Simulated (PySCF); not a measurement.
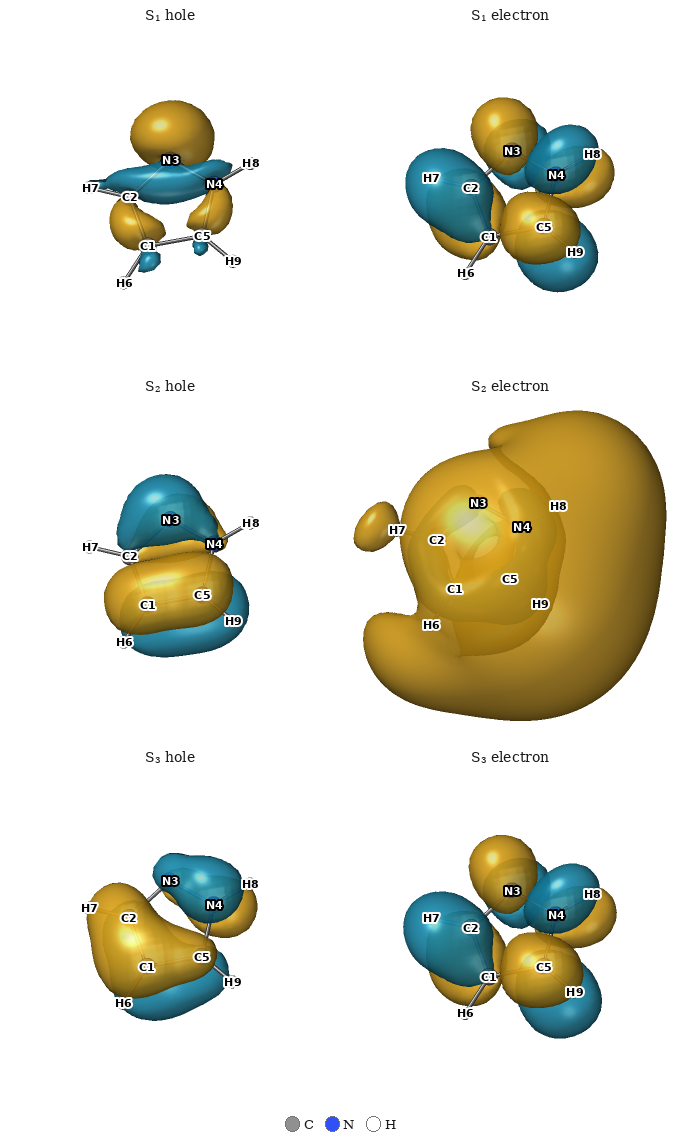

C₃H₄N₂, SMILES `c1cn[nH]c1`. Leading natural transition orbitals (TDA singlet states).

PySCF calculation, CAM-B3LYP/def2-SVPD, gas phase; geometry: GFN2-xTB. No frequency check shows the geometry to be a minimum.

The calculation's input:

```python
import numpy as np
from pyscf import gto, scf, dft, tdscf
from pyscf.scf import atom_ks, atom_hf
from scipy.linalg import block_diag

def solve(mol, dm0=None, hcore=None):
    mf = (dft.UKS if mol.spin else dft.RKS)(mol, xc='camb3lyp')
    mf.grids.level = 3
    mf = mf.density_fit(auxbasis='def2-universal-jkfit')
    mf.conv_tol, mf.max_cycle = 1e-8, 80
    if hcore is not None:
        mf.get_hcore = lambda *args: hcore
    mf.kernel(dm0)
    if not mf.converged:
        mf = mf.newton().run(mf.mo_coeff, mf.mo_occ, max_cycle=30)
    assert mf.converged, 'SCF not converged'
    return mf

mol = gto.M(atom='''
C      0.72207     0.94657     0.00000
C      1.08394    -0.40937     0.00000
N      0.01842    -1.18395     0.00000
N     -1.02381    -0.35949     0.00000
C     -0.65170     0.93694     0.00000
H      1.37184     1.79692     0.00000
H      2.06599    -0.83797     0.00000
H     -1.95915    -0.73409     0.00000
H     -1.36685     1.73438     0.00000
''', basis='def2-svpd', charge=0, spin=0, verbose=4)
mf = solve(mol)
td = mf.TDA()
td.nstates, td.singlet, td.conv_tol = 4, True, 1e-5
td.kernel()
td.analyze()
x, y = np.array([p[0] for p in td.xy]), np.array([p[1] + 0 * p[0] for p in td.xy])
f, mu = td.oscillator_strength(), td.transition_dipole()
nto = [td.get_nto(state=i + 1, verbose=4) for i in range(len(td.e))]
# spherically averaged free atoms, for the promolecule
atm = atom_ks.get_atm_nrks(mol, xc='camb3lyp')
pro = block_diag(*[(atm[a[0]][2] * atm[a[0]][3]) @ atm[a[0]][2].T for a in mol._atom])
np.savez('result.npz', e=td.e, f=f, ok=td.converged, w=[n[0] for n in nto], nto=[n[1] for n in nto], x=x, y=y, c=mf.mo_coeff, occ=mf.mo_occ, eps=mf.mo_energy, pro=pro, mu=mu)
```

Command:

```sh
OMP_NUM_THREADS=1 python input.py
```

The run took 66 s on 1 thread of AMD EPYC 9R45 96-Core Processor (Zen 5), on a shared host, peak memory 0.71 GiB.

> Describe these excited states.

By state:
- S₁: 7.00 eV (177 nm), f = 0.015; the leading pair carries 82 %; hole on N3 (61 %), C2 (10 %) and C1 and C5 (8 % each), electron on N3 (24 %), C5 (18 %) and N4 (17 %) (shares are of the whole state, not of the leading pair alone); their centroids lie 0.9 Å apart; S₂ and S₃ lie within 0.1 eV of it.
- S₂: 7.01 eV (177 nm), f = 0.004, partly diffuse acceptor orbital; the leading pair carries 82 %; hole on N3 (33 %), C5 (26 %) and C1 (23 %), electron on H8 (24 %), H9 (21 %) and C5 (17 %) (atom shares of so diffuse an orbital are rough) (shares are of the whole state, not of the leading pair alone); their centroids lie 1.3 Å apart; S₁ and S₃ lie within 0.1 eV of it.
- S₃: 7.08 eV (175 nm), f = 0.072, π → π*; the leading pair carries 76 %; hole on C1 (31 %), C2 (18 %) and N4 (17 %), electron on N3 (22 %), C5 (20 %) and C2 (17 %) (shares are of the whole state, not of the leading pair alone); their centroids lie 0.3 Å apart; S₁ and S₂ lie within 0.1 eV of it.
